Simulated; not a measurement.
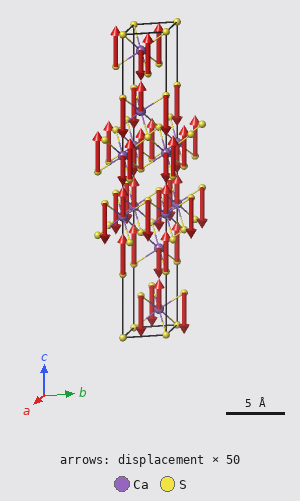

A relaxation of a crystal of Ca$_{2}$S$_{3}$ (built on the tetradymite_166 type) (coarse preliminary run). The starting structure is drawn; red arrows show the displacements (the part carried along by the change of the cell is left out), magnified 50 times.

A ball-and-stick model of the conventional cell (3 times the calculation's cell), seen slightly off an axis. Lengths and directions refer to the drawn axes.

Case: tetradymite type (R-3m, No. 166).

These are results of DFT PBE, scalar-relativistic, plane waves, PAW, not measurements.

The input:
```yaml
crystal:
  lattice:
    - [1.961910881, 1.1327097753, 9.0944521238]
    - [-1.961910881, 1.1327097753, 9.0944521238]
    - [0.0, -2.2654195505, 9.0944521238]
  atoms:
    - { symbol: Ca, position: [0.4, 0.4, 0.4] }
    - { symbol: Ca, position: [0.6, 0.6, 0.6] }
    - { symbol: S, position: [0.0, 0.0, 0.0] }
    - { symbol: S, position: [0.2095, 0.2095, 0.2095] }
    - { symbol: S, position: [0.7905, 0.7905, 0.7905] }
basis:
  ecutwfc: 420
kpoints:
  mp_grid: { grid: [6, 6, 6] }
hamiltonian:
  xc: pbe
scf:
  occupations: { method: gaussian, width: 0.1 }
  lower_state_search: "off"
output:
  forces: true
  stress: true
  eigenvalues: true
relax:
  adjacent_minimum: "off"
  f_tol: 0.04
  max_steps: 70
  cell: { stress_tol: 0.4 }
```

Launched with:
```bash
dft run input.yaml --threads 1 --pin off --max-ram 2560MiB --backend cpu --events-out ev --progress --plain --runs-dir out
```

> Which element moves most?

Sulfur: up to 0.074 Å, against 0.055 Å for calcium.

> What did the optimiser do to the structure, and how much energy did it gain?

The largest moves relative to the cell, 0.074 Å, are those of S4 and S5. S4 goes along +c. Largest moves by element: S 0.074 Å, Ca 0.055 Å. Cell: a = b 3.924 → 4.304 Å (+9.7 %), c 27.283 → 22.879 Å (−16.1 %). Volume +0.9 %. Near-neighbour distances that change, for instance: Ca1–S3 2.905 → 2.945 Å. Among the angles between lasting bonds that change: Ca2–S4–Ca2 91.0° → 103.0°, S4–Ca2–S4 91.0° → 103.0°, S3–Ca2–S4 91.9° → 81.3°. The space group stays R-3m (No. 166). Over 5 accepted moves (7 points after the start) the energy falls by 0.333 eV per cell of the calculation. Largest force component: 0.57 eV/Å at the start, 0.008 eV/Å at the end. Pressure: 0.61 GPa at the start and −0.16 GPa at the end. The line search rejected the trial step at point 5 of the run, counted from 0. At 1 point the geometry stayed and the basis and grid were re-selected for the new cell (energy shift of 1.3 meV per cell of the calculation at most each time). Cost: 22 s on 1 thread of Intel(R) Xeon(R) 6975P-C (Granite Rapids), with other jobs on the host, peak memory 0.46 GiB.

Limits of the set-up: without a dispersion correction the spacing of layers or molecules that only dispersion holds together is unreliable.
